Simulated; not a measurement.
# ClFH4HfO2Si: molecular dynamics, part 2 of 2

Purpose: to follow the molecule's vibrations and see whether its bonds hold. The start is relaxed first. Runs: 166 steps of 1 fs under a Langevin thermostat at 300 K; 166 steps of 0.5 fs at constant energy, with velocities drawn for 300 K; 166 steps of 0.25 fs under a Nosé-Hoover thermostat at 300 K.

RKS PBE/def2-SVP. Earlier steps stand in the parts before.

### Step 8. The log goes on: dynamics from the start

The log, continued, shortened:

```text
md step    83: t =    41.50 fs  T =   151.1 K  F+E_penalty+E_count = -28564.74598466 eV  E_kin = 0.156208 eV  conserved = -28564.58977667 eV  (32 SCF iters)
[...]
md step   104: t =    52.00 fs  T =   182.6 K  F+E_penalty+E_count = -28564.77865076 eV  E_kin = 0.188808 eV  conserved = -28564.58984252 eV  (31 SCF iters)
[...]
md step   125: t =    62.50 fs  T =   148.1 K  F+E_penalty+E_count = -28564.74294128 eV  E_kin = 0.153182 eV  conserved = -28564.58975888 eV  (32 SCF iters)
[...]
md step   146: t =    73.00 fs  T =   168.2 K  F+E_penalty+E_count = -28564.76376622 eV  E_kin = 0.173958 eV  conserved = -28564.58980827 eV  (32 SCF iters)
[...]
md step   165: t =    82.50 fs  T =   159.9 K  F+E_penalty+E_count = -28564.75503342 eV  E_kin = 0.165313 eV  conserved = -28564.58972085 eV  (32 SCF iters)
[...]
Atom 0 at    -0.059728    -0.423383     0.133672 Å, force    -0.306649    -0.393993    -0.383265 eV/Å
Atom 1 at     0.012779     0.153489     1.962708 Å, force     0.025892    -0.103314     0.246961 eV/Å
Atom 2 at     1.686102    -0.394806    -0.643033 Å, force     0.192292     0.112088    -0.067052 eV/Å
Atom 3 at     2.506111    -0.444961    -1.151032 Å, force    -0.020158     0.057163     0.006364 eV/Å
Atom 4 at    -1.319978     0.776831    -0.733279 Å, force    -0.212505     0.325875     0.153558 eV/Å
Atom 5 at    -2.703671     1.652791    -1.146337 Å, force    -0.146871     0.635359    -0.096765 eV/Å
Atom 6 at    -3.922353     0.793560    -0.991367 Å, force     0.019678    -0.184154    -0.119659 eV/Å
Atom 7 at    -3.027928     2.896537    -0.276028 Å, force     0.506711    -0.572012    -0.255439 eV/Å
Atom 8 at    -2.516350     2.127670    -2.577664 Å, force    -0.117851    -0.114907     0.252666 eV/Å
Atom 9 at    -0.901092    -2.623258    -0.332383 Å, force     0.059461     0.237896     0.262631 eV/Å
Dipole moment:     0.345741     0.240157    -0.280578 e Å
```

Run time: 4.5 min. Hardware: 4 threads of Intel Xeon Platinum 8259CL at 2.50GHz (Skylake/Cascade Lake), shared host; peak memory 0.21 GiB.

### Step 9. What the atoms did

The trajectory, every 12 steps (energies from step 0):

| time (fs) | T (K) | potential energy change (meV/atom) | total energy change (meV/atom) |
| --- | --- | --- | --- |
| 0.0 | 300 | 0.0 | 0.00 |
| 6.0 | 229 | 7.4 | 0.02 |
| 12.0 | 196 | 10.8 | 0.01 |
| 18.0 | 178 | 12.7 | 0.02 |
| 24.0 | 216 | 8.7 | 0.01 |
| 30.0 | 221 | 8.2 | 0.01 |
| 36.0 | 149 | 15.6 | 0.02 |
| 42.0 | 154 | 15.1 | 0.01 |
| 48.0 | 143 | 16.2 | 0.02 |
| 54.0 | 184 | 12.0 | 0.00 |
| 60.0 | 135 | 17.1 | 0.02 |
| 66.0 | 152 | 15.4 | 0.01 |
| 72.0 | 158 | 14.7 | 0.01 |
| 78.0 | 156 | 15.0 | 0.02 |
| 83.0 | 164 | 14.0 | 0.01 |

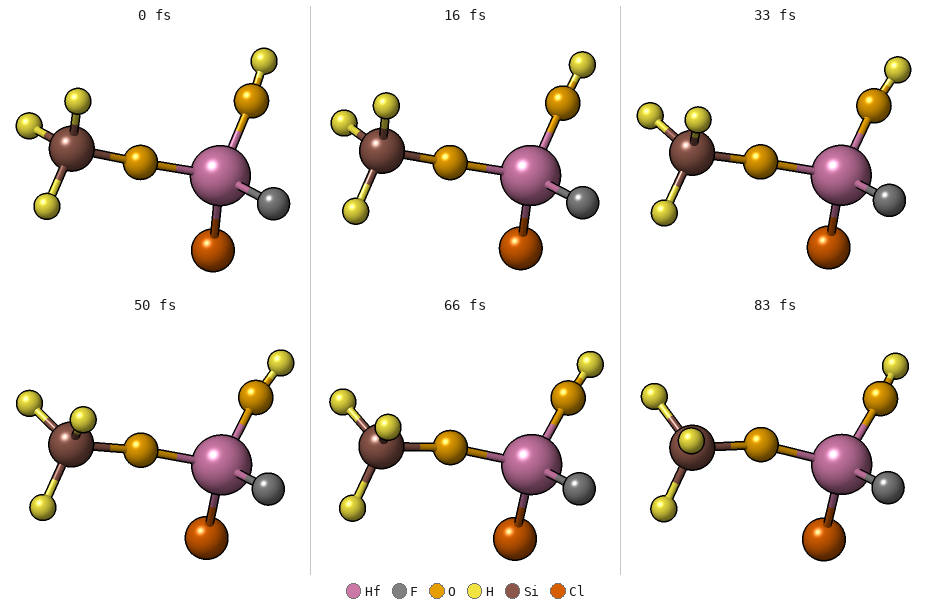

Six frames of the run, seen from a chosen angle. Sticks join atoms within a bonding distance in each frame.

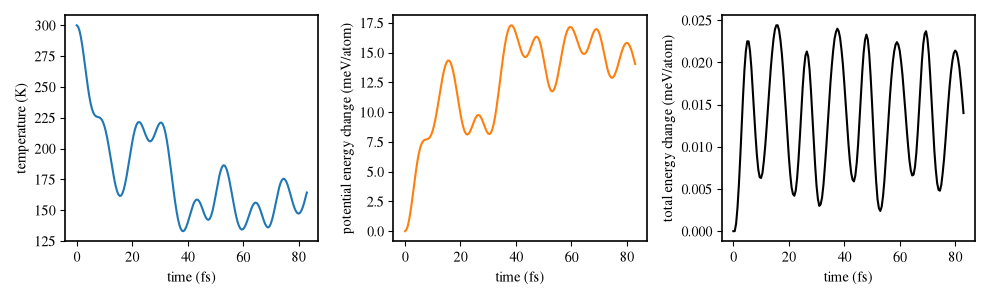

Time series of the run, each on its own scale.

### Step 10. Positions and forces

Positions (Å) and forces (eV/Å):

```xyz
10
time_fs=10.5 T=214 dE=0.0891
Hf   -0.092   -0.442    0.122    0.480    0.364    0.901
F     0.053   -0.019    2.038   -0.061   -0.233   -0.902
O     1.605   -0.183   -0.753   -0.196    0.051    0.149
H     2.464    0.083   -1.102    0.017    0.003   -0.043
O    -1.451    0.712   -0.617   -0.299    0.604    0.042
Si   -2.619    1.797   -1.212    0.324   -0.817   -0.250
H    -3.954    1.381   -0.644    0.082    0.291    0.081
H    -2.233    3.234   -0.951   -0.110   -0.181    0.087
H    -2.642    1.508   -2.688   -0.116    0.276   -0.062
Cl   -0.764   -2.667   -0.244   -0.121   -0.357   -0.003
10
time_fs=21.0 T=215 dE=0.0875
Hf   -0.087   -0.440    0.127    0.254    0.614    0.568
F     0.036    0.027    2.027   -0.011   -0.265   -0.749
O     1.614   -0.258   -0.766   -0.227    0.128    0.218
H     2.506    0.008   -1.020    0.038    0.006   -0.067
O    -1.458    0.714   -0.632    0.394    0.012    0.379
Si   -2.629    1.767   -1.196   -0.045   -0.128   -0.570
H    -3.962    1.315   -0.682   -0.072    0.136    0.104
H    -2.341    3.211   -0.844   -0.017   -0.210    0.071
H    -2.603    1.592   -2.694   -0.134    0.215    0.011
Cl   -0.774   -2.641   -0.271   -0.181   -0.508    0.035
10
time_fs=31.0 T=220 dE=0.0828
Hf   -0.080   -0.434    0.135   -0.004    0.076   -0.428
F     0.020    0.059    1.981    0.094   -0.031    0.361
O     1.615   -0.320   -0.768    0.031    0.235    0.141
H     2.528   -0.071   -0.963    0.037    0.002   -0.078
O    -1.445    0.720   -0.628    0.268   -0.071    0.032
Si   -2.639    1.731   -1.200   -0.512    0.363   -0.027
H    -3.992    1.313   -0.677    0.093   -0.162   -0.123
H    -2.449    3.128   -0.693    0.188    0.121    0.038
H    -2.625    1.771   -2.701   -0.012   -0.095   -0.021
Cl   -0.789   -2.631   -0.295   -0.182   -0.439    0.105
10
time_fs=41.5 T=151 dE=0.1541
Hf   -0.073   -0.429    0.140   -0.108   -0.607   -1.092
F     0.008    0.091    1.952    0.151    0.165    1.151
O     1.621   -0.370   -0.761    0.249    0.300    0.071
H     2.548   -0.159   -0.938    0.004   -0.001   -0.079
O    -1.418    0.725   -0.624   -0.418    0.315   -0.545
Si   -2.664    1.707   -1.204    0.181    0.833    0.579
H    -4.001    1.231   -0.721   -0.023   -0.267   -0.129
H    -2.480    3.073   -0.539    0.002   -0.286   -0.274
H    -2.655    1.912   -2.700    0.091   -0.246    0.125
Cl   -0.810   -2.632   -0.317   -0.128   -0.206    0.192
10
time_fs=52.0 T=183 dE=0.1215
Hf   -0.067   -0.426    0.140   -0.389   -0.233   -0.554
F     0.004    0.129    1.979    0.104   -0.133    0.171
O     1.641   -0.400   -0.749    0.105    0.285    0.157
H     2.573   -0.247   -0.955   -0.087   -0.001   -0.051
O    -1.411    0.745   -0.649    0.222   -0.210   -0.197
Si   -2.686    1.704   -1.190    0.028   -0.299    0.308
H    -3.999    1.039   -0.831    0.160    0.119   -0.057
H    -2.503    2.982   -0.458   -0.199    0.403    0.063
H    -2.642    1.943   -2.668    0.072   -0.048   -0.109
Cl   -0.834   -2.640   -0.334   -0.016    0.116    0.270
10
time_fs=62.0 T=145 dE=0.1607
Hf   -0.063   -0.425    0.137   -0.348    0.085    0.200
F     0.005    0.159    2.014    0.038   -0.449   -0.858
O     1.661   -0.411   -0.726   -0.080    0.234    0.213
H     2.585   -0.325   -1.003   -0.155    0.015   -0.013
O    -1.393    0.755   -0.686    0.459   -0.247    0.201
Si   -2.704    1.696   -1.168    0.448    0.296   -0.156
H    -3.949    0.888   -0.956   -0.149    0.164    0.201
H    -2.613    3.023   -0.385   -0.277   -0.545   -0.329
H    -2.598    1.945   -2.661   -0.007    0.109    0.231
Cl   -0.858   -2.644   -0.342    0.072    0.339    0.310
10
time_fs=72.5 T=164 dE=0.1412
Hf   -0.061   -0.424    0.134   -0.163   -0.184    0.428
F     0.009    0.168    2.009    0.005   -0.428   -0.816
O     1.675   -0.409   -0.688    0.012    0.174    0.092
H     2.562   -0.396   -1.073   -0.116    0.041    0.005
O    -1.351    0.754   -0.715   -0.250    0.444    0.140
Si   -2.709    1.686   -1.150    0.298   -1.014   -0.429
H    -3.936    0.822   -1.001    0.045    0.110    0.112
H    -2.854    2.939   -0.383    0.089    0.320    0.381
H    -2.549    2.003   -2.597   -0.013    0.169   -0.216
Cl   -0.881   -2.639   -0.342    0.094    0.368    0.303
10
time_fs=83.0 T=164 dE=0.1404
Hf   -0.060   -0.423    0.134   -0.307   -0.394   -0.383
F     0.013    0.153    1.963    0.026   -0.103    0.247
O     1.686   -0.395   -0.643    0.192    0.112   -0.067
H     2.506   -0.445   -1.151   -0.020    0.057    0.006
O    -1.320    0.777   -0.733   -0.212    0.326    0.154
Si   -2.704    1.653   -1.146   -0.147    0.635   -0.097
H    -3.922    0.794   -0.991    0.020   -0.184   -0.120
H    -3.028    2.897   -0.276    0.507   -0.572   -0.255
H    -2.516    2.128   -2.578   -0.118   -0.115    0.253
Cl   -0.901   -2.623   -0.332    0.059    0.238    0.263
```

Reading of run 2. The temperature starts at 300 K and averages 155 K in the second half, where it ranges from 134 to 186 K. About half is expected from a start at a minimum: kinetic energy passes into potential energy until both shares match. The total energy strays from its start by at most 0.02 meV/atom, 0.1 % of the mean kinetic energy, which is good for a step of 0.5 fs. The bonding pattern survives the run.

### Step 11. Run 3

166 steps of 0.25 fs under a Nosé-Hoover thermostat at 300 K, starting from the last frame of an earlier run, with new velocities.

File input.yaml:

```yaml
crystal:
  periodic: [false, false, false]
  atoms:
    - { symbol: Hf, position_ang: [-0.059728, -0.423383, 0.133672] }
    - { symbol: F, position_ang: [0.012779, 0.153489, 1.962708] }
    - { symbol: O, position_ang: [1.686102, -0.394806, -0.643033] }
    - { symbol: H, position_ang: [2.506111, -0.444961, -1.151032] }
    - { symbol: O, position_ang: [-1.319978, 0.776831, -0.733279] }
    - { symbol: Si, position_ang: [-2.703671, 1.652791, -1.146337] }
    - { symbol: H, position_ang: [-3.922353, 0.79356, -0.991367] }
    - { symbol: H, position_ang: [-3.027928, 2.896537, -0.276028] }
    - { symbol: H, position_ang: [-2.51635, 2.12767, -2.577664] }
    - { symbol: Cl, position_ang: [-0.901092, -2.623258, -0.332383] }
basis:
  gaussian: { orbitals: def2-SVP }
hamiltonian:
  xc: pbe
md:
  timestep: 0.25
  n_steps: 166
  ensemble: nvt_nose_hoover
  temperature: 300.0
  initial_velocities: maxwell_boltzmann
  seed: 482719
  nose_hoover: { tau: 3.0, chain_length: 1 }
```

On the command line:

```
$ dft run input.yaml --threads 4 --pin off --max-ram 5120MiB --backend cpu --events-out ev --progress --plain --runs-dir out
```

Output, shortened:

```text
Warning: RAYON_NUM_THREADS=4 ignored (pool sized by the plan → 4); use --threads N
[...]
Functional definition: PBE
[...]
1371 factors; their error is unknown
[...]
mean field -28564.75969499 eV, -1049.7355569013 hartree, gradient 3.5e-5 eV, S^2 0.000000; 0 other end points of the search recorded, 0 dependent functions left out
[...]
reference -28564.75977037 eV, -1049.7355596715 hartree; 36, 36 occupied and 94, 94 virtual orbitals, 1371 factors
md step     0: t =     0.00 fs  T =   300.0 K  F+E_penalty+E_count = -28564.75969499 eV  E_kin = 0.310224 eV  conserved = -28564.44947099 eV  (30 SCF iters)
[...]
md step    20: t =     5.00 fs  T =   260.9 K  F+E_penalty+E_count = -28564.67573006 eV  E_kin = 0.269828 eV  conserved = -28564.44935054 eV  (32 SCF iters)
[...]
md step    40: t =    10.00 fs  T =   335.4 K  F+E_penalty+E_count = -28564.64681263 eV  E_kin = 0.346800 eV  conserved = -28564.44937693 eV  (31 SCF iters)
[...]
md step    60: t =    15.00 fs  T =   298.5 K  F+E_penalty+E_count = -28564.63620219 eV  E_kin = 0.308658 eV  conserved = -28564.44942019 eV  (32 SCF iters)
[...]
md step    80: t =    20.00 fs  T =   277.3 K  F+E_penalty+E_count = -28564.59433518 eV  E_kin = 0.286714 eV  conserved = -28564.44933055 eV  (32 SCF iters)
md step    81: t =    20.25 fs  T =   278.9 K  F+E_penalty+E_count = -28564.59398760 eV  E_kin = 0.288449 eV  conserved = -28564.44933072 eV  (31 SCF iters)
md step    82: t =    20.50 fs  T =   281.8 K  F+E_penalty+E_count = -28564.59457710 eV  E_kin = 0.291417 eV  conserved = -28564.44933390 eV  (32 SCF iters)
```

### Step 12. The log goes on: dynamics from the last frame of an earlier run

The log, continued, shortened:

```text
md step    83: t =    20.75 fs  T =   285.8 K  F+E_penalty+E_count = -28564.59605088 eV  E_kin = 0.295541 eV  conserved = -28564.44934017 eV  (31 SCF iters)
[...]
md step   104: t =    26.00 fs  T =   272.5 K  F+E_penalty+E_count = -28564.56406544 eV  E_kin = 0.281809 eV  conserved = -28564.44933654 eV  (32 SCF iters)
[...]
md step   125: t =    31.25 fs  T =   347.0 K  F+E_penalty+E_count = -28564.57238060 eV  E_kin = 0.358869 eV  conserved = -28564.44942229 eV  (32 SCF iters)
[...]
md step   146: t =    36.50 fs  T =   293.1 K  F+E_penalty+E_count = -28564.52682650 eV  E_kin = 0.303064 eV  conserved = -28564.44934126 eV  (31 SCF iters)
[...]
md step   165: t =    41.25 fs  T =   293.9 K  F+E_penalty+E_count = -28564.54930598 eV  E_kin = 0.303963 eV  conserved = -28564.44930610 eV  (32 SCF iters)
[...]
Atom 0 at    -0.078091    -0.439305     0.114027 Å, force     0.933436     1.170038     1.390389 eV/Å
Atom 1 at    -0.023499     0.170694     2.027040 Å, force    -0.176259    -0.633967    -1.633794 eV/Å
Atom 2 at     1.759614    -0.292080    -0.562045 Å, force    -0.672455     0.096145     0.001603 eV/Å
Atom 3 at     2.150905     0.269713    -1.255476 Å, force     0.069312    -0.141603     0.095036 eV/Å
Atom 4 at    -1.196564     0.782386    -0.912336 Å, force     0.377942     0.069948     0.146110 eV/Å
Atom 5 at    -2.639882     1.614027    -1.066383 Å, force    -1.428236     0.299312     1.520544 eV/Å
Atom 6 at    -3.688644     0.872106    -0.143170 Å, force     0.665980     0.447257    -0.706298 eV/Å
Atom 7 at    -2.673195     3.083554    -0.578162 Å, force     0.440375    -0.653869    -0.143412 eV/Å
Atom 8 at    -3.120232     1.656587    -2.449798 Å, force    -0.061477    -0.169979    -0.686575 eV/Å
Atom 9 at    -0.918067    -2.584950    -0.303228 Å, force    -0.148618    -0.483283     0.016397 eV/Å
Dipole moment:     0.097883     0.336652    -0.446170 e Å
```

Run time: 4.6 min. Hardware: 4 threads of Intel Xeon Platinum 8259CL at 2.50GHz (Skylake/Cascade Lake), shared host; peak memory 0.21 GiB.

### Step 13. The trajectory

One step in 9; energies are changes from step 0:

| time (fs) | T (K) | potential energy change (meV/atom) | conserved energy change (meV/atom) |
| --- | --- | --- | --- |
| 0.0 | 300 | 0.0 | 0.00 |
| 2.2 | 273 | 3.0 | 0.00 |
| 4.5 | 251 | 8.1 | 0.01 |
| 6.8 | 334 | 7.0 | 0.00 |
| 9.0 | 372 | 8.4 | 0.00 |
| 11.2 | 285 | 14.5 | 0.01 |
| 13.5 | 268 | 14.7 | 0.01 |
| 15.8 | 311 | 11.6 | 0.00 |
| 18.0 | 298 | 13.6 | 0.01 |
| 20.2 | 279 | 16.6 | 0.01 |
| 22.5 | 327 | 14.2 | 0.00 |
| 24.8 | 310 | 16.3 | 0.01 |
| 27.0 | 257 | 21.3 | 0.02 |
| 29.2 | 299 | 20.1 | 0.01 |
| 31.5 | 347 | 18.9 | 0.00 |
| 33.8 | 295 | 23.6 | 0.01 |
| 36.0 | 283 | 24.2 | 0.02 |
| 38.2 | 327 | 20.2 | 0.01 |
| 40.5 | 305 | 20.8 | 0.01 |
| 41.5 | 292 | 21.0 | 0.02 |

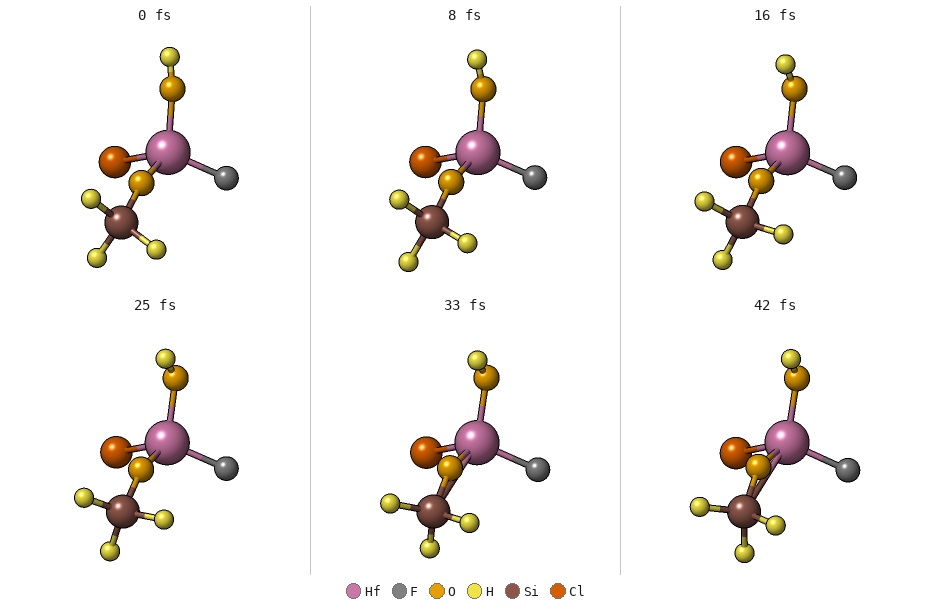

The system at six times, viewed from a free direction. Sticks join atoms within a bonding distance in each frame.

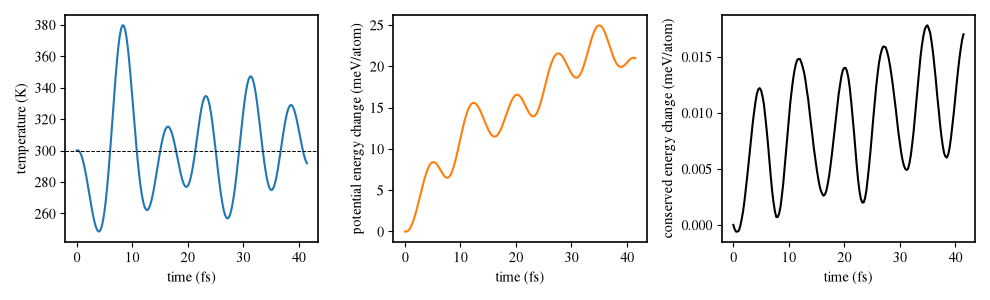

Time series of the run, each on its own scale. The dashed line is the set temperature.

### Step 14. Snapshots as a file

Extended XYZ, with forces in eV/Å:

```xyz
10
time_fs=5.2 T=268 dE=0.0839
Hf   -0.064   -0.424    0.134   -0.255   -0.562   -1.208
F     0.009    0.150    1.927    0.051    0.213    1.248
O     1.688   -0.396   -0.623    0.474    0.174   -0.278
H     2.441   -0.333   -1.231   -0.132    0.010    0.140
O    -1.306    0.778   -0.749   -0.042    0.024    0.337
Si   -2.690    1.636   -1.126    0.158   -0.144   -1.507
H    -3.955    0.902   -0.956   -0.309   -0.679    0.032
H    -2.939    2.828   -0.355    0.233    1.047    0.835
H    -2.529    2.041   -2.580   -0.124   -0.045    0.186
Cl   -0.897   -2.606   -0.331   -0.054   -0.038    0.216
10
time_fs=10.5 T=314 dE=0.1277
Hf   -0.069   -0.426    0.133   -0.019   -0.565   -1.681
F     0.006    0.148    1.904    0.062    0.430    1.940
O     1.697   -0.393   -0.603    0.362    0.227   -0.256
H     2.340   -0.195   -1.300    0.028   -0.031    0.071
O    -1.290    0.781   -0.762    0.197   -0.294    0.323
Si   -2.673    1.617   -1.114   -1.449    0.831    0.334
H    -4.039    0.870   -0.908    0.991    0.209    0.058
H    -2.751    2.931   -0.287    0.098   -0.665   -0.347
H    -2.579    1.929   -2.548   -0.073    0.256   -0.583
Cl   -0.892   -2.586   -0.328   -0.196   -0.397    0.142
10
time_fs=15.5 T=308 dE=0.1178
Hf   -0.074   -0.429    0.130    0.382   -0.296   -1.328
F     0.004    0.152    1.905    0.026    0.377    1.782
O     1.712   -0.388   -0.589    0.272    0.282   -0.331
H     2.244   -0.074   -1.339    0.031   -0.089    0.134
O    -1.272    0.779   -0.770    0.171   -0.338    0.081
Si   -2.667    1.606   -1.103   -0.091    1.491   -0.608
H    -3.935    0.860   -0.845   -0.043   -0.167    0.293
H    -2.558    2.921   -0.273   -0.332   -0.649   -0.491
H    -2.644    1.873   -2.608   -0.087    0.128    0.409
Cl   -0.889   -2.570   -0.324   -0.329   -0.739    0.060
10
time_fs=20.8 T=286 dE=0.1636
Hf   -0.079   -0.432    0.125    0.966    0.123   -0.192
F     0.002    0.161    1.930   -0.051    0.083    0.857
O     1.731   -0.377   -0.579   -0.032    0.273   -0.263
H     2.152    0.035   -1.352    0.113   -0.095    0.085
O    -1.250    0.773   -0.778   -0.048   -0.123   -0.360
Si   -2.663    1.606   -1.097    0.381   -0.490   -1.305
H    -3.833    0.807   -0.702   -0.488   -0.193    0.281
H    -2.428    2.803   -0.348   -0.332    1.373    0.648
H    -2.737    1.849   -2.595   -0.073    0.080    0.273
Cl   -0.888   -2.557   -0.320   -0.436   -1.031   -0.024
10
time_fs=26.0 T=273 dE=0.1956
Hf   -0.082   -0.435    0.119    1.633    0.408    1.178
F    -0.001    0.172    1.968   -0.130   -0.282   -0.307
O     1.751   -0.362   -0.572   -0.426    0.216   -0.134
H     2.087    0.125   -1.344    0.187   -0.070    0.014
O    -1.228    0.764   -0.792   -0.520    0.454   -0.842
Si   -2.655    1.604   -1.098   -0.312    0.036    1.646
H    -3.819    0.725   -0.496    0.669    0.779   -0.456
H    -2.393    2.920   -0.329   -0.542   -0.448   -0.411
H    -2.856    1.848   -2.530   -0.085    0.060   -0.608
Cl   -0.891   -2.552   -0.315   -0.473   -1.154   -0.081
10
time_fs=31.0 T=345 dE=0.1863
Hf   -0.083   -0.437    0.115    1.868    0.707    1.885
F    -0.006    0.179    2.003   -0.181   -0.532   -1.137
O     1.765   -0.343   -0.568   -0.670    0.217   -0.122
H     2.066    0.192   -1.326    0.165   -0.123    0.083
O    -1.214    0.761   -0.819   -0.462    0.636   -0.877
Si   -2.649    1.602   -1.089    0.047    1.150    0.278
H    -3.683    0.801   -0.381   -0.378   -0.044   -0.065
H    -2.480    2.977   -0.379   -0.185   -0.657   -0.438
H    -2.986    1.853   -2.565    0.230   -0.267    0.482
Cl   -0.897   -2.556   -0.311   -0.434   -1.088   -0.089
10
time_fs=36.2 T=288 dE=0.2376
Hf   -0.082   -0.439    0.113    1.551    1.046    1.884
F    -0.013    0.179    2.026   -0.195   -0.655   -1.609
O     1.769   -0.318   -0.565   -0.837    0.073    0.070
H     2.087    0.242   -1.293    0.181   -0.050   -0.022
O    -1.206    0.769   -0.862    0.045    0.391   -0.447
Si   -2.642    1.608   -1.077   -0.407   -0.411   -0.595
H    -3.622    0.876   -0.264   -0.625   -0.408    0.123
H    -2.619    2.935   -0.519    0.363    1.194    0.501
H    -3.080    1.796   -2.516    0.237   -0.341    0.146
Cl   -0.906   -2.567   -0.307   -0.313   -0.839   -0.050
10
time_fs=41.5 T=292 dE=0.2097
Hf   -0.078   -0.439    0.114    0.933    1.170    1.390
F    -0.024    0.171    2.027   -0.176   -0.634   -1.634
O     1.760   -0.292   -0.562   -0.672    0.096    0.002
H     2.151    0.270   -1.256    0.069   -0.142    0.095
O    -1.197    0.782   -0.912    0.378    0.070    0.146
Si   -2.640    1.614   -1.066   -1.428    0.299    1.520
H    -3.689    0.872   -0.143    0.666    0.447   -0.706
H    -2.673    3.084   -0.578    0.440   -0.654   -0.143
H    -3.120    1.657   -2.450   -0.061   -0.170   -0.687
Cl   -0.918   -2.585   -0.303   -0.149   -0.483    0.016
```

Reading of run 3. Against a set 300 K the second half averages 305 K with a spread of 25 K. A thermostat time of 3 fs is as short as the fastest vibrations or shorter, so the thermostat can drive swings of its own. The conserved energy strays from its start by at most 0.02 meV/atom, under 0.1 % of the mean kinetic energy, which is good for a step of 0.25 fs. The bonds all hold.

### Step 15. Results

The summary covers parts 1 to 2.

| quantity | value |
| --- | --- |
| relaxation of the start | 13 moves, 0.888 eV lower |
| run 1: length | 166 steps of 1 fs |
| run 1: temperature, first and last step | 270 and 380 K |
| run 1: temperature, second half | mean 262 K, from 159 to 380 K |
| run 1: potential energy, second half | +22 meV/atom from this run's first step |
| run 1: bonds formed or broken | 0 |
| run 2: length | 166 steps of 0.5 fs |
| run 2: temperature, first and last step | 300 and 164 K |
| run 2: temperature, second half | mean 155 K, from 134 to 186 K |
| run 2: potential energy, second half | +15 meV/atom from this run's first step |
| run 2: largest change of the total energy | 0.02 meV/atom |
| run 2: bonds formed or broken | 0 |
| run 3: length | 166 steps of 0.25 fs |
| run 3: temperature, first and last step | 300 and 292 K |
| run 3: temperature, second half | mean 305 K, from 257 to 347 K |
| run 3: potential energy, second half | +20 meV/atom from this run's first step |
| run 3: largest change of the conserved energy | 0.02 meV/atom |
| run 3: bonds formed or broken | 0 |

What this shows: Mean temperatures of the second halves: 262 K, 155 K, 305 K. No bond formed or broke in any run. Averages from a run of 42 fs with 10 atoms are rough. The nuclei move classically, without zero-point motion, which matters most for hydrogen.
